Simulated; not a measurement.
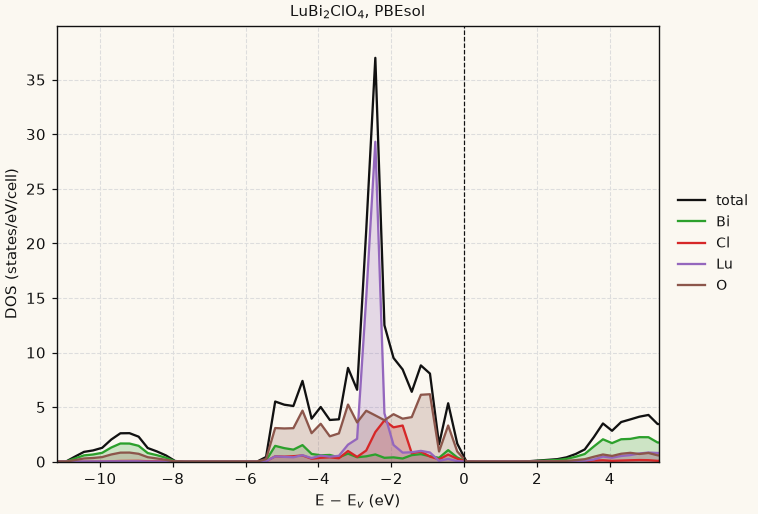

Density of states. Energies are counted from the top of the valence band. The partial curves are projected on Löwdin-orthogonalised atomic shells.

The input:

```
crystal:
  lattice:
    - [3.79731143, -0.0065865, 0.06298879]
    - [-0.0065865, 3.74483274, 0.03831089]
    - [0.14590591, 0.08874337, 8.78837386]
  atoms:
    - { symbol: Cl, position: [0.002226, 0.02622, 0.508493] }
    - { symbol: Lu, position: [0.994021, 0.013882, 0.003557] }
    - { symbol: O, position: [0.525378, 0.005057, 0.846781] }
    - { symbol: O, position: [0.993599, 0.510665, 0.83366] }
    - { symbol: O, position: [0.50877, 0.008787, 0.153373] }
    - { symbol: O, position: [0.004322, 0.508204, 0.155734] }
    - { symbol: Bi, position: [0.512466, 0.519238, 0.722758] }
    - { symbol: Bi, position: [0.483218, 0.500275, 0.28125] }
kpoints:
  mp_grid: { grid: [5, 5, 2], shift: [0.0, 0.0, 0.0] }
magnetization:
  spin_polarized: false
scf:
  occupations: { method: fermi_dirac, width: 0.0588 }
  lower_state_search: "off"
  max_iter: 200
hamiltonian:
  pseudopotentials: { kind: paw }
  xc: pbesol
basis:
  ecutwfc: 420
  fft_grid_basis: typed
output:
  forces: true
  stress: true
  eigenvalues: true
  bader: true
  populations: true
  elf: true
  write_potential: true
  volumetric_format: npy
  dos:
    e_range: [-12, 8]
    de: 0.05
    projected: { site_lists: { Bi: [Bi], Cl: [Cl], Lu: [Lu], O: [O] } }
checkpoint:
  read: saved_state
```

Q: Metal or insulator, going by the density of states?

A: There is a gap; over the k points computed it is 1.36 eV.

Q: Where is the tallest peak in the window, and which states make it?

A: The tallest peak in the window is at −2.4 eV; by projected weight it is Lu (80 %).

The structure was built from a prototype or by substitution, so it need not be a known phase. The atoms aren't at rest in this cell (largest force 2.1 eV/Å), so the relaxed material can differ. The cell is at 6 GPa in this functional. Spin-orbit coupling is left out, which matters for Bi and Lu.

The run behind this (8 atoms in its input) needed 62 s on one thread (processor not recorded). The program was a development build.
